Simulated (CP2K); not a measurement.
# AM1 run of BSiH4SO (SMILES [SiH3]O[B]S)

What is the energy change on altering one bond length of BSiH4SO at AM1? 

The calculation is run with CP2K 2026.2.

4 further runs of the same task are left out: 3 that didn't finish, 1 set aside as unsound or not needed.

## Step 1: The structure to begin with

BSiH4SO has 8 atoms, charge 0, and is taken as a doublet. As SMILES, `[SiH3]O[B]S`. The coordinates come from a PBE0-D4/def2-TZVP relaxation. This is one conformer, not always the lowest.

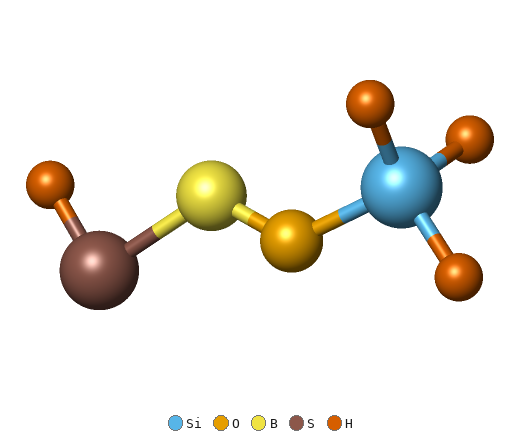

The structure, seen from a chosen angle (silicon blue, oxygen amber, boron yellow, sulfur brown, hydrogen orange).

## Step 2: Energy and gradient at AM1

molecule.xyz reads:

```xyz
8

Si    -0.896700     1.222300     0.197300
O      0.326700     0.229500    -0.338300
B      0.609900    -1.041700    -0.050600
S      2.000400    -1.927800    -0.762700
H     -0.669300     2.536800    -0.442200
H     -0.830500     1.341000     1.673300
H     -2.205800     0.661700    -0.213900
H      1.757600    -3.079000    -0.118600
```

gas.inp reads:

```
&GLOBAL
  PROJECT gas
  RUN_TYPE ENERGY_FORCE
  PRINT_LEVEL MEDIUM
&END GLOBAL

&FORCE_EVAL
  METHOD QUICKSTEP
  &DFT
    MULTIPLICITY 2
    SPIN_POLARIZED T
    &QS
      METHOD AM1
      EPS_DEFAULT 1.0E-10
      &SE
        &COULOMB
          CUTOFF [angstrom] 50
          RC_RANGE [angstrom] 0
        &END COULOMB
        &EXCHANGE
          CUTOFF [angstrom] 50
          RC_RANGE [angstrom] 0
        &END EXCHANGE
      &END SE
    &END QS
    ! no periodic images
    &POISSON
      PERIODIC NONE
      POISSON_SOLVER ANALYTIC
    &END POISSON
    ! self-consistent field
    &SCF
      SCF_GUESS ATOMIC
      EPS_SCF 1.0E-06
      MAX_SCF 80
      ADDED_MOS 4
      &DIAGONALIZATION
        ALGORITHM STANDARD
      &END DIAGONALIZATION
      &MIXING
        METHOD DIRECT_P_MIXING
        ALPHA 0.4
      &END MIXING
    &END SCF
    &PRINT
      &MOMENTS
        PERIODIC F
        REFERENCE COM
        MAX_MOMENT 1
      &END MOMENTS
      &MO ON
        ENERGIES T
        OCCUPATION_NUMBERS T
        NDIGITS 6
        &EACH
          QS_SCF 0
        &END EACH
        ADD_LAST NUMERIC
      &END MO
      &HIRSHFELD OFF
      &END HIRSHFELD
    &END PRINT
  &END DFT
  ! atoms, cell and kinds
  &SUBSYS
    &CELL
      ABC 20.2 21.6 18.4
      PERIODIC NONE
    &END CELL
    &TOPOLOGY
      COORD_FILE_NAME molecule.xyz
      COORD_FILE_FORMAT XYZ
      &CENTER_COORDINATES
      &END CENTER_COORDINATES
    &END TOPOLOGY
  &END SUBSYS
  ! extra output
  &PRINT
    &FORCES ON
    &END FORCES
  &END PRINT
&END FORCE_EVAL
```

Command:

```console
$ OMP_NUM_THREADS=1 cp2k.psmp -i gas.inp > gas.out 2>&1
```

Standard output:

```text
CP2K| version string:                                       CP2K version 2026.2
[...]
 GLOBAL| Method name                                                        CP2K
[...]
 GLOBAL| Run type                                                   ENERGY_FORCE
[...]
                             - Atoms:                                          8
[...]
                             - Spherical basis functions:                     20
[...]
 Number of electrons:                                                         12
[...]
     1 P_Mix/Diag. 0.40E+00    0.0     0.55546840       -22.1191714556 -2.21E+01
[...]
    18 DIIS/Diag.  0.20E-06    0.0     0.00000040       -26.5988057283 -1.62E-11
  *** SCF run converged in    18 steps ***
  Core-core repulsion energy [eV]:                           1155.17090267560775
  Core Hamiltonian energy [eV]:                             -1148.74589465350982
  Two-electron integral energy [eV]:                        -1460.43064164168641
  Electronic energy [eV]:                                   -1878.96121547435314
  Total energy [eV]:                                         -723.79031279874516
  Atomic reference energy [eV]:                               721.22069565858510
  Heat of formation [kcal/mol]:                               -59.25678366523207
[...]
 SE_DIPOLE| Moment [Debye]          2.32763940      -0.40340785      -1.62029331
 SE_DIPOLE| Derivative [a.u.]       0.00000000       0.00000000       0.00000000
 ENERGY| Total FORCE_EVAL ( QS ) energy [hartree]            -26.598805728302960
 FORCES| Atomic forces [hartree/bohr]
 FORCES|   Atom     x               y               z               |f|
 FORCES|      1 -5.48851209E-02  4.41048116E-02  2.41757957E-02   7.44451476E-02
 FORCES|      2  5.30201338E-02 -8.81852484E-02 -5.29971843E-03   1.03033294E-01
 FORCES|      3  1.08650316E-02  4.64957845E-02 -2.67796175E-02   5.47453633E-02
 FORCES|      4 -1.22308475E-02 -5.66437786E-03  1.16167838E-02   1.77940573E-02
 FORCES|      5 -2.30717728E-03 -6.82760355E-03  4.15330085E-03   8.31800127E-03
 FORCES|      6 -2.25117827E-03  5.74758068E-04 -8.79735086E-03   9.09898525E-03
 FORCES|      7  6.75835739E-03  4.96834058E-03  3.52204918E-03   9.09750697E-03
 FORCES|      8  1.03080133E-03  4.53353511E-03 -2.59124278E-03   5.32259628E-03
 FORCES| Sum     8.74300632E-16  4.99600361E-16  5.55111512E-17
 FORCES| Total atomic force                                       1.00850563E-15
[...]
```

Run time: 0.88 s. Hardware: 1 thread of Intel Xeon 6975P-C (Granite Rapids), shared host; peak memory 0.19 GiB.

## Step 3: The distorted shape

molecule.xyz reads:

```xyz
8

Si    -0.765780     1.278364     0.238423
O      0.457620     0.285564    -0.297177
B      0.740820    -0.985636    -0.009477
S      2.131320    -1.871736    -0.721577
H     -0.538380     2.592864    -0.401077
H     -0.699580     1.397064     1.714423
H     -2.205800     0.661700    -0.213900
H      1.888520    -3.022936    -0.077477
```

molecule.inp reads:

```
&GLOBAL
    PROJECT_NAME molecule
    RUN_TYPE ENERGY_FORCE
    PRINT_LEVEL MEDIUM
&END GLOBAL

&FORCE_EVAL
    METHOD QS
    &DFT
        MULTIPLICITY 2
        LSD T
        &QS
            METHOD AM1
            EPS_DEFAULT 1.0E-10
            &SE
                &COULOMB
                    CUTOFF [angstrom] 50
                    RC_RANGE [angstrom] 0
                &END COULOMB
                &EXCHANGE
                    CUTOFF [angstrom] 50
                    RC_RANGE [angstrom] 0
                &END EXCHANGE
            &END SE
        &END QS
        &POISSON
            PERIODIC NONE
            POISSON_SOLVER ANALYTIC
        &END POISSON
        &SCF
            SCF_GUESS ATOMIC
            EPS_SCF 1.0E-06
            MAX_SCF 80
            ADDED_MOS 4
            &DIAGONALIZATION
                ALGORITHM STANDARD
            &END DIAGONALIZATION
            &MIXING
                METHOD DIRECT_P_MIXING
                ALPHA 0.4
            &END MIXING
        &END SCF
        &PRINT
            &MOMENTS
                PERIODIC F
                REFERENCE COM
                MAX_MOMENT 1
            &END MOMENTS
            &MO ON
                ENERGIES T
                OCCUPATION_NUMBERS T
                NDIGITS 6
                &EACH
                    QS_SCF 0
                &END EACH
                ADD_LAST NUMERIC
            &END MO
            &HIRSHFELD OFF
            &END HIRSHFELD
        &END PRINT
    &END DFT
    &SUBSYS
        &CELL
            ABC 20.3 21.6 18.4
            PERIODIC NONE
        &END CELL
        &TOPOLOGY
            COORD_FILE_NAME molecule.xyz
            COORD_FILE_FORMAT XYZ
            &CENTER_COORDINATES
            &END CENTER_COORDINATES
        &END TOPOLOGY
    &END SUBSYS
    &PRINT
        &FORCES ON
        &END FORCES
    &END PRINT
&END FORCE_EVAL
```

Command:

```console
$ OMP_NUM_THREADS=1 cp2k.psmp -i molecule.inp > molecule.out 2>&1
```

Standard output:

```text
CP2K| version string:                                       CP2K version 2026.2
[...]
 GLOBAL| Method name                                                        CP2K
[...]
 GLOBAL| Run type                                                   ENERGY_FORCE
[...]
                             - Atoms:                                          8
[...]
                             - Spherical basis functions:                     20
[...]
 Number of electrons:                                                         12
[...]
     1 P_Mix/Diag. 0.40E+00    0.0     0.55559517       -22.1410737297 -2.21E+01
[...]
    20 DIIS/Diag.  0.28E-06    0.0     0.00000080       -26.5906823416 -9.87E-12
  *** SCF run converged in    20 steps ***
  Core-core repulsion energy [eV]:                           1150.78368639342352
  Core Hamiltonian energy [eV]:                             -1149.11131959196587
  Two-electron integral energy [eV]:                        -1450.48326201187047
  Electronic energy [eV]:                                   -1874.35295059790087
  Total energy [eV]:                                         -723.56926420447769
  Atomic reference energy [eV]:                               721.22069565858510
  Heat of formation [kcal/mol]:                               -54.15928158007791
[...]
 SE_DIPOLE| Moment [Debye]          2.29952750      -0.39552571      -1.62148610
 SE_DIPOLE| Derivative [a.u.]       0.00000000       0.00000000       0.00000000
 ENERGY| Total FORCE_EVAL ( QS ) energy [hartree]            -26.590682341580997
 FORCES| Atomic forces [hartree/bohr]
 FORCES|   Atom     x               y               z               |f|
 FORCES|      1 -8.43297140E-02  3.10630206E-02  1.48718113E-02   9.10910681E-02
 FORCES|      2  5.15479863E-02 -8.76696231E-02 -5.55727254E-03   1.01853036E-01
 FORCES|      3  1.07957357E-02  4.60401838E-02 -2.66673055E-02   5.42898850E-02
 FORCES|      4 -1.22714766E-02 -5.57180237E-03  1.16217181E-02   1.77960235E-02
 FORCES|      5 -3.21960374E-03 -7.20456342E-03  3.83677952E-03   8.77453471E-03
 FORCES|      6 -3.14863884E-03  2.13737394E-04 -9.05654730E-03   9.59065478E-03
 FORCES|      7  3.96029752E-02  1.85923587E-02  1.35218687E-02   4.57920559E-02
 FORCES|      8  1.02273598E-03  4.53668842E-03 -2.57105225E-03   5.31392890E-03
 FORCES| Sum    -1.80411242E-16 -8.32667268E-16  1.04083409E-16
 FORCES| Total atomic force                                       8.58321823E-16
[...]
```

Run time: 0.88 s. Hardware: 1 thread of Intel Xeon 6975P-C (Granite Rapids), shared host; peak memory 0.19 GiB.

## Step 4: Outcome

Level: AM1.

```
                                                          quantity           value
                                         first shape: total energy    -26.59881 Eh
                                        first shape: dipole moment          2.86 D
                   first shape: HOMO energy (highest over α and β)        -8.73 eV
                    first shape: LUMO energy (lowest over α and β)        -0.38 eV
            first shape: heat of formation at this unrelaxed shape  -59.3 kcal/mol
                             first shape: largest force on an atom      5.298 eV/Å
                                     distorted shape: total energy    -26.59068 Eh
                                    distorted shape: dipole moment          2.84 D
               distorted shape: HOMO energy (highest over α and β)        -8.74 eV
                distorted shape: LUMO energy (lowest over α and β)        -0.39 eV
        distorted shape: heat of formation at this unrelaxed shape  -54.2 kcal/mol
                         distorted shape: largest force on an atom      5.237 eV/Å
energy change with the Si1–H7 bond stretched from 1.482 to 1.630 Å        0.221 eV
```

In words: With the Si1–H7 bond stretched from 1.482 to 1.630 Å the energy rises by 0.22 eV (5.1 kcal/mol). The first shape isn't relaxed at this level, so the change isn't measured from a minimum. The largest force (first shape) is 5.30 eV/Å: the shape isn't a stationary point for this species at this level.
